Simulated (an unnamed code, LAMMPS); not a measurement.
# Amorphous polyethylene with carbon dioxide (capped chains of 6 units), from a frame at 500 K (141 atoms): geometry optimisation, part 3 of 3

How does amorphous polyethylene with carbon dioxide (capped chains of 6 units), from a frame at 500 K (141 atoms) relax, and what do bonds, charges and levels look like afterwards?

unnamed code; Kohn-Sham DFT, revPBE+D4, PAW (set soft_2), plane waves.

The cell: 45 C, 90 H and 6 O. The network of contacts between molecules at the start is that of the classical potential that made the cell. The density was typed from a rule of thumb and may lie off the real one at this temperature. The Brillouin zone is sampled at Γ only, in a cell whose shortest periodic width is 11 Å.

So far. Step 4 (Relaxation): The relaxation changed the energy by -132 meV/atom, and atoms moved by 1.1 Å r.m.s., 2.4 Å at most.

**6. Single point at the relaxed geometry**

The electronic structure is read at the final geometry, in a run of its own.

input.yaml reads:

```yaml
crystal:
  lattice:
    - [11.47591, 0.0, 0.0]
    - [0.0, 11.47591, 0.0]
    - [0.0, 0.0, 11.47591]
  atoms:
    - { symbol: C, position: [0.69221, 0.59707, 0.84218] }
    - { symbol: C, position: [0.59667, 0.58877, 0.74946] }
    - { symbol: C, position: [0.57605, 0.70532, 0.68746] }
    - { symbol: C, position: [0.48014, 0.70186, 0.59414] }
    - { symbol: C, position: [0.35943, 0.66474, 0.63882] }
    - { symbol: C, position: [0.3131, 0.74129, 0.73796] }
    - { symbol: C, position: [0.19183, 0.7056, 0.7806] }
    - { symbol: C, position: [0.14722, 0.78099, 0.88137] }
    - { symbol: C, position: [0.02522, 0.74666, 0.92285] }
    - { symbol: C, position: [0.98315, 0.8147, 0.02973] }
    - { symbol: C, position: [0.86085, 0.77836, 0.06878] }
    - { symbol: C, position: [0.81777, 0.83951, 0.17926] }
    - { symbol: C, position: [0.69763, 0.79613, 0.21859] }
    - { symbol: C, position: [0.65027, 0.86124, 0.32496] }
    - { symbol: H, position: [0.70631, 0.51362, 0.88666] }
    - { symbol: H, position: [0.66911, 0.66183, 0.90883] }
    - { symbol: H, position: [0.77576, 0.62409, 0.80385] }
    - { symbol: H, position: [0.6194, 0.52189, 0.68443] }
    - { symbol: H, position: [0.51534, 0.55914, 0.79084] }
    - { symbol: H, position: [0.65805, 0.73345, 0.64638] }
    - { symbol: H, position: [0.55538, 0.77239, 0.75298] }
    - { symbol: H, position: [0.50737, 0.64212, 0.52421] }
    - { symbol: H, position: [0.4729, 0.78872, 0.55408] }
    - { symbol: H, position: [0.36189, 0.57338, 0.66797] }
    - { symbol: H, position: [0.29728, 0.66698, 0.56568] }
    - { symbol: H, position: [0.37371, 0.73837, 0.81231] }
    - { symbol: H, position: [0.31109, 0.83293, 0.70912] }
    - { symbol: H, position: [0.12968, 0.7095, 0.70759] }
    - { symbol: H, position: [0.19412, 0.61372, 0.80888] }
    - { symbol: H, position: [0.14719, 0.87326, 0.85467] }
    - { symbol: H, position: [0.2089, 0.77478, 0.95486] }
    - { symbol: H, position: [0.96281, 0.75888, 0.85091] }
    [... 103 atom lines left out ...]
    - { symbol: O, position: [0.00717, 0.57275, 0.50421] }
    - { symbol: C, position: [0.90536, 0.58237, 0.50514] }
    - { symbol: O, position: [0.8037, 0.59192, 0.50584] }
    - { symbol: O, position: [0.17946, 0.3718, 0.65292] }
    - { symbol: C, position: [0.082, 0.38066, 0.68211] }
    - { symbol: O, position: [0.98433, 0.38905, 0.71138] }
kpoints:
  mp_grid: { grid: [1, 1, 1] }
hamiltonian:
  xc: revpbe
  dispersion: d4
scf:
  occupations: { method: fermi_dirac, width: 0.025 }
output:
  forces: true
  stress: true
  populations: true
  dos:
    method: { smearing: { sigma: 0.15 } }
    de: 0.1
    projected: { site_lists: { C: [C], H: [H], O: [O] } }
  eigenvalues: true
  write_density: true
  write_potential: true
  volumetric_format: npy
  elf: true
```

On the command line:

```sh
> dft run input.yaml --threads 4 --pin off --max-ram 8192MiB --backend cpu --events-out ev --progress --plain --runs-dir out
```

Numbers of over 12 decimals in the logs are rounded to 6 here.

The program printed:

```text
[...]
Crystal: 141 atoms, lattice volume = 1511.337 Å³
Basis set: ecut = 420 eV, 29423 PW (Γ), exchange–correlation on 160×160×160 points (8 copies of the dense FFT grid, shifted against one another)
Bands: 294, of which v1, the nominal top of the filled ones, is band 153 counted from 1 (152 counted from 0)
Symmetry: 1 space group operations
[...]
k-points: 1
[...]
SCF iter   1: F=—  HF=-16220.462995 eV  |F-HF|=—  |Δ(HF+E_count)|=         —  Δρ=5.91e-3  dr2=8.72e-1  ethr=1.77e-3  ⟨swp⟩=6.0  Hψ=1394  notcnv=0  defer=40
[...]
SCF iter  10: F=-16220.218717 eV  HF=-16220.218717 eV  |F-HF|=7.66e-8  |Δ(HF+E_count)|=   5.91e-8  Δρ=2.56e-6  dr2=9.61e-8  ethr=3.27e-11  ⟨swp⟩=18.0  Hψ=2563  notcnv=0
SCF 1 converged in 10 iterations: F = -16220.218717 eV  dr2 = 9.61e-8
[...]
WARN: The input density's exchange-correlation potential varies sharply where the density is thin. Do not read a vacuum level from v_tot or v_xc, or from such a field of the output density. On a cell that repeats whose density bears no net charge and no dipole along the vacuum's axis use v_es (v_loc + v_h of the components); [...]
SCF converged after 10 iterations
Free energy (F): -16220.218717 eV
[...]
Internal energy: -16220.218717 eV  (E = F + TS)
E sigma→0 (E₀):  -16220.218717 eV
Fermi energy:    0.247263 eV
[...]
--- Forces (eV/Å), atoms counted from 1 ---
  atom   1  C     -0.00062203    -0.00116329    -0.00459706
  atom   2  C      0.00453191     0.00056174     0.00157285
  atom   3  C      0.00056034     0.00020468    -0.00194596
  atom   4  C     -0.00141748     0.00093173    -0.00023337
  atom   5  C      0.00149391     0.00326490     0.00208162
  atom   6  C     -0.00054892    -0.00208248    -0.00282492
  atom   7  C      0.00114819    -0.00160524     0.00342826
  atom   8  C      0.00092594    -0.00018239    -0.00076082
  atom   9  C      0.00083523    -0.00121924    -0.00025836
  atom  10  C     -0.00009096     0.00027084     0.00020456
  atom  11  C     -0.00114602     0.00436667     0.00342289
  atom  12  C      0.00196920    -0.00173258    -0.00219805
  atom  13  C     -0.00451619     0.00050623     0.00256349
  atom  14  C     -0.00028828    -0.00222468    -0.00322316
[...]
atom 140  C      0.01120967    -0.00424790     0.00081213
  atom 141  O     -0.00556849     0.00101308    -0.00114288
  max |Σ_I F_I| component: 9.62e-5 eV/Å
--- Stress (GPa, compression-positive) ---
       -0.160776      -0.026346       0.002261
       -0.026346      -0.187726       0.035836
        0.002261       0.035835      -0.166702
  P = ⅓ Tr σ = -0.1717 GPa (-1.717 kbar)
--- Band table (eV) ---
[...]
--- Löwdin populations: 141 sites ---
  site symbol       q [e]
     0      C      4.4368
     1      C      4.2550
     2      C      4.2613
[...]
140      O      6.2728
  spilling = 0.013052 (of n_electrons = 306.000000)
```

It took 18 s on 4 threads of Arm Neoverse V2, shared host; peak memory 1.6 GiB; 71 s of CPU time.

The program notes that the exchange-correlation potential is rough where the density is thin.

The run gave:

| Property | Result |
| --- | --- |
| free energy | -16220.2187 eV |
| free energy per atom | -115.0370 eV/atom |
| SCF cycles | 10 |
| pressure | -0.1717 GPa |
| r.m.s. force component | 0.00176 eV/Å |
| longest force | 0.01202 eV/Å |
| Fermi energy | 0.2473 eV |
| gap (highest filled to lowest empty level) | 5.754 eV |
| spilling of the projection | 0.01305 |

Löwdin charges by element and coordination (they lack the spilled electrons, 0.028 e an atom on average):

```
element  coordination  atoms  mean charge (e)  spread   least    most
      C           all     45           -0.213   0.268  -0.445   0.767
      C             2      3            0.762  0.0035   0.758   0.767
      C             4     42           -0.283  0.0646  -0.445  -0.250
      H           all     90            0.169  0.0068   0.155   0.189
      O           all      6           -0.264  0.0061  -0.273  -0.257
```

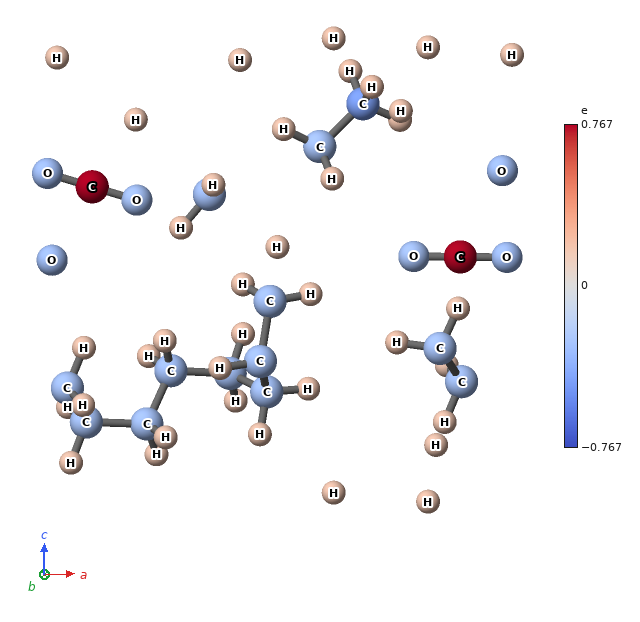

Atoms coloured by Löwdin charge. Drawn is a slice 4 Å thick, seen along the normal of the ac plane. Bonds to atoms that aren't drawn are left out.

Density of states as counts of states in windows of 1 eV (from the Fermi level), total and the larger projections:

```
from (eV)  to (eV)  total   C p   H s   O p  C s
      -10       -9   18.5   5.0   4.8   2.7  4.4
       -9       -8   18.2   5.5   0.2  10.9  0.0
       -8       -7   24.2  17.3   6.0   0.1  0.2
       -7       -6   26.8  19.9   6.2   0.0  0.3
       -6       -5   37.8  21.0   7.5   8.7  0.3
       -5       -4   39.6  24.1  11.7   3.1  0.3
       -4       -3   52.8  32.8  19.3   0.1  0.3
       -3       -2    4.2   3.3   0.9   0.0  0.0
       -2        2    0.0   0.0   0.0   0.0  0.0
        2        3    2.2   0.2   0.5   0.1  0.6
        3        4   21.6   7.4   3.3   5.1  1.8
        4        5   23.1   2.9   8.2   0.2  3.6
```

Between -26 and -10 eV lie 84 more states.

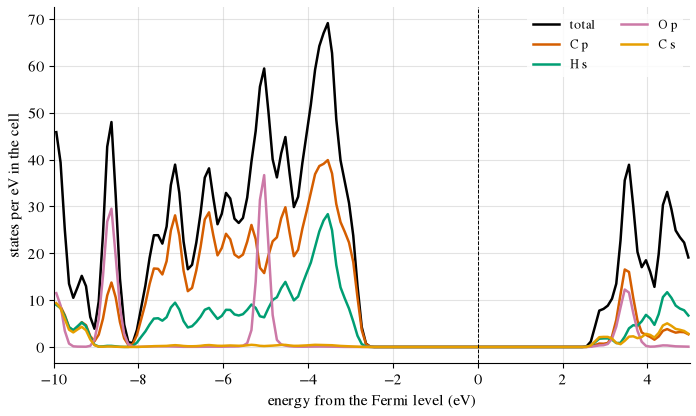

Total and projected density of states, with the broadening of the input.

The levels nearest the highest filled one (over half full), pooled over k-points and spins:

```
level less the highest filled one (eV)  occupation
                                -0.328           2
                                -0.278           2
                                -0.205           2
                                -0.123           2
                               -0.0963           2
                                     0           2
                                  5.75           0
                                  5.99           0
                                  6.19           0
                                  6.31           0
                                  6.38           0
                                  6.40           0
```

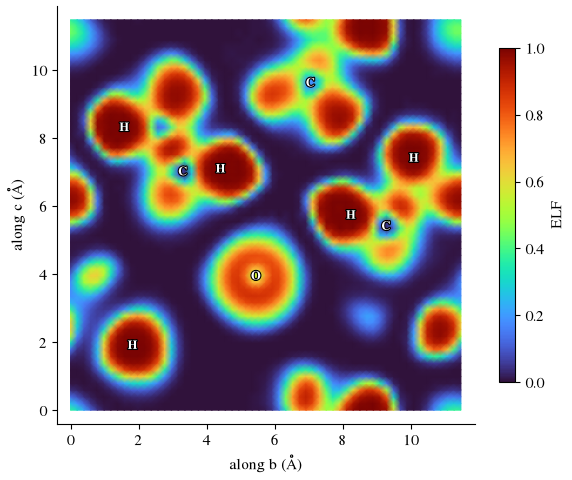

ELF in the bc plane at fractional x = 0.194, with atoms of C and H and O within 0.2 Å of it. It is the smooth field of the valence electrons, not physical close to the nuclei. The map starts off the cell's origin, so that atoms lie inside it.

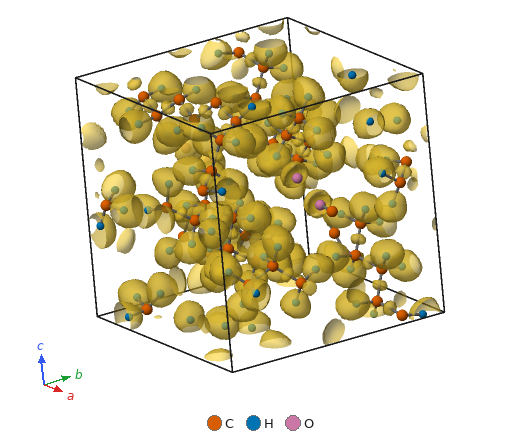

Surface of ELF = 0.85. Bonds to atoms that aren't drawn are left out.

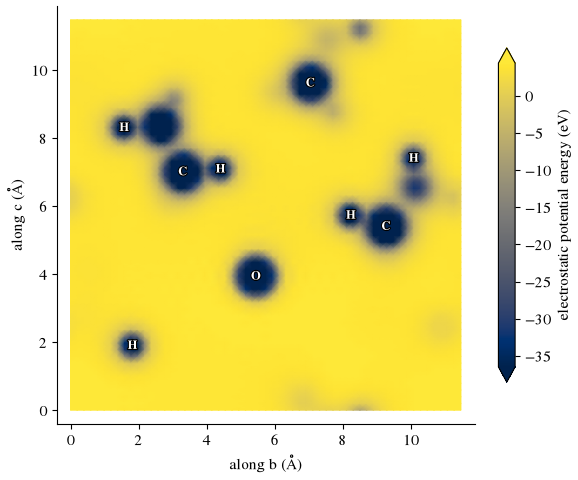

Electrostatic potential energy in the bc plane at fractional x = 0.194, with atoms of C and H and O within 0.2 Å of it. With pseudopotentials it is smooth inside the atoms' cores, unlike the true potential. The map starts off the cell's origin, so that atoms lie inside it.

Mean Löwdin charges: C -0.21, H +0.17, O -0.26 e (they miss 1.3 % of the electrons, so they add up to more than the cell's charge). The largest share in the top eV of filled states is C p (63 % of the projected weight), and in the lowest eV of empty states C p (42 % of the projected weight).

A closer look about H29, picked at random: 9 atoms, nearest first, numbered in the order of the input, with positions taken from that point.

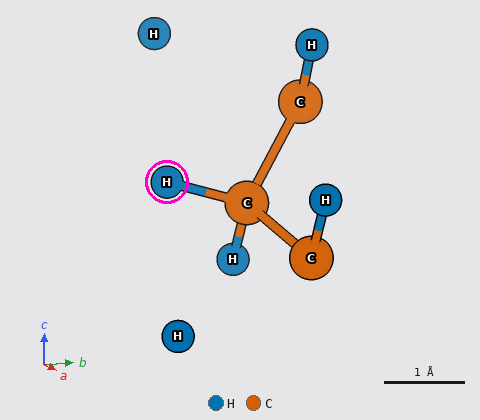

The atoms of the table, within 2.6 Å (arrows a, b, c point along x, y, z); some may hide others; the central atom is ringed.

```
atom      x      y      z  distance (Å)  bonds  Löwdin charge (e)
 H29   0.00   0.00   0.00          0.00      1               0.16
  C7  -0.03   1.05  -0.32          1.10      4              -0.25
 H28  -0.74   1.10  -1.16          1.76      1               0.16
  C8  -0.54   1.92   0.83          2.16      4              -0.25
  C6   1.37   1.46  -0.81          2.16      4              -0.26
 H31   0.17   1.85   1.68          2.50      1               0.16
 H26   2.06   1.43   0.04          2.51      1               0.16
 H33  -1.95   0.45   1.54          2.53      1               0.16
 H24   1.93  -0.46  -1.62          2.56      1               0.17
```

The column of bonds counts only the pairs H-C within 1.34 Å, C-C within 1.85 Å, C-O within 1.57 Å; other neighbours, such as metal atoms beside each other in a compound, aren't counted, and periodic images can show an atom twice.

**7. Another setting: scf.occupations.method = "cold" and scf.occupations.width = 0.05**

Changed here: scf.occupations.method = "cold" and scf.occupations.width = 0.05.

input.yaml reads:

```yaml
crystal:
  lattice:
    - [11.47591, 0.0, 0.0]
    - [0.0, 11.47591, 0.0]
    - [0.0, 0.0, 11.47591]
  atoms:
    [... the 141 atom lines of step 3 ...]
kpoints:
  mp_grid: { grid: [1, 1, 1] }
hamiltonian:
  xc: revpbe
  dispersion: d4
scf:
  occupations: { method: cold, width: 0.05 }
output:
  forces: true
  stress: true
  populations: true
  dos:
    method: { smearing: { sigma: 0.1 } }
    de: 0.1
    projected: { site_lists: { C: [C], H: [H], O: [O] } }
  eigenvalues: true
```

The program printed:

```text
[...]
Crystal: 141 atoms, lattice volume = 1511.337 Å³
Basis set: ecut = 420 eV, 29423 PW (Γ), exchange–correlation on 160×160×160 points (8 copies of the dense FFT grid, shifted against one another)
Bands: 294, of which v1, the nominal top of the filled ones, is band 153 counted from 1 (152 counted from 0)
Symmetry: 1 space group operations
[...]
k-points: 1
[...]
SCF iter   1: F=—  HF=-16202.344082 eV  |F-HF|=—  |Δ(HF+E_count)|=         —  Δρ=7.92e-3  dr2=1.87e0  ethr=1.77e-3  ⟨swp⟩=5.0  Hψ=1221  notcnv=0  defer=125
[...]
SCF iter  13: F=—  HF=-16201.536449 eV  |F-HF|=—  |Δ(HF+E_count)|=   1.47e-8  S|Δr|=    0.00e0  Δρ=2.80e-6  dr2=1.38e-7  ethr=3.27e-11  ⟨swp⟩=5.0  Hψ=971  notcnv=0
SCF iter  14: F=-16201.536449 eV  HF=-16201.536449 eV  |F-HF|=2.59e-9  |Δ(HF+E_count)|=   2.30e-8  S|Δr|=    0.00e0  Δρ=5.01e-7  dr2=4.24e-9  ethr=3.27e-11  ⟨swp⟩=3.0  Hψ=979  notcnv=0
SCF 1 converged in 14 iterations: F = -16201.536449 eV  dr2 = 4.24e-9
[...]
SCF converged after 14 iterations
Stability not checked: this state was not tested for a lower state beside it, because cold or Methfessel-Paxton smearing, or corrected tetrahedra, fill the levels in a way that the test cannot read (fill_not_monotonic; see scf.lower_state_search)
Free energy (F): -16201.536449 eV
[...]
Internal energy: -16201.536449 eV  (E = F + TS)
E sigma→0 (E₀):  -16201.536449 eV
Fermi energy:    -0.876926 eV
Step filling:    the computed levels leave a gap of 2.2490 eV = 45.0 smearing widths at the electron count; against every level under it full and every level over it empty, smearing changes F+E_penalty+E_count by +4.81e-224 meV and its σ→0 estimate by -4.12e-219 meV
[...]
Σ components = -16201.536449   (vs F -16201.536449, Δ=0.00e0)
--- Forces (eV/Å), atoms counted from 1 ---
  atom   1  C      0.98861874    -2.41785933     0.58632047
  atom   2  C      0.32473073    -0.30824731     1.22863710
  atom   3  C      0.15825980    -0.35560681    -0.01785449
  atom   4  C     -0.02753260     2.29469781     0.53173127
[...]
atom 141  O      9.84092954    -0.80713340    -2.14706324
  max |Σ_I F_I| component: 3.64e-5 eV/Å
--- Stress (GPa, compression-positive) ---
       -1.530820       0.205413      -1.754809
        0.205413      -1.558567      -1.186635
       -1.754809      -1.186635       0.822806
  P = ⅓ Tr σ = -0.7555 GPa (-7.555 kbar)
--- Band table (eV) ---
[...]
--- Löwdin populations: 141 sites ---
  site symbol       q [e]
     0      C      4.4651
     1      C      4.2409
     2      C      4.2582
[...]
140      O      6.2273
  spilling = 0.012013 (of n_electrons = 306.000000)
```

Wall time 21 s (4 threads); peak memory 1.6 GiB.

Geometry and reference: those of the single point at the start.

Forces differ from those of the single point at the start by 0.002 meV/Å r.m.s., 1.0e-4 % of their size. It took 0.94 times the reference's time (shared host, so rough).

**8. Outcome**

| Item | Value |
| --- | --- |
| energy change in the relaxation | -132.5 meV/atom |
| r.m.s. displacement | 1.057 Å |
| largest displacement | 2.391 Å |
| free energy per atom | -115.0370 eV/atom |
| pressure | -0.1717 GPa |
| r.m.s. force component | 0.00176 eV/Å |
| gap (highest filled to lowest empty level) | 5.754 eV |
| wall time of the 4 DFT runs | 10 min |

What this shows: Relaxation lowers the energy by 132 meV/atom and moves atoms by 1.1 Å r.m.s.; the r.m.s. force component goes from 1.6 to 0.0018 eV/Å, the pressure goes from -0.76 to -0.17 GPa, and the gap from 2.25 to 5.75 eV. By the final cutoffs no bond was broken or made. From the first step to the last the energy fell by 18.682 eV, and the largest move was 2.39 Å (H107). The C-O bonds change most in mean length: from 1.398 Å (spread 0.033) to 1.173 Å (spread 0.001). Counting bonds as in the table, 93 % of C atoms have 4, all H atoms have 1 and all O atoms have 1 bonded neighbour. Filled and empty levels are parted by 5.75 eV (at Γ alone); a semilocal functional tends to put such gaps too low. In a disordered cell it changes from sample to sample, and tail or defect levels can set it.

**Limits.** The network of contacts between molecules at the start is that of the classical potential that made the cell; in DFT atoms moved by 1.1 Å r.m.s.

[Logs are printed without paths, hosts, clocks, repeated set-up lines and the standing remarks that a program may print on its own settings, such as how far it seeks lower states.]

[Hosts, paths, dates, database ids (printed as entryN), source tags and the programs' standing remarks are cut or masked in the printed files.]
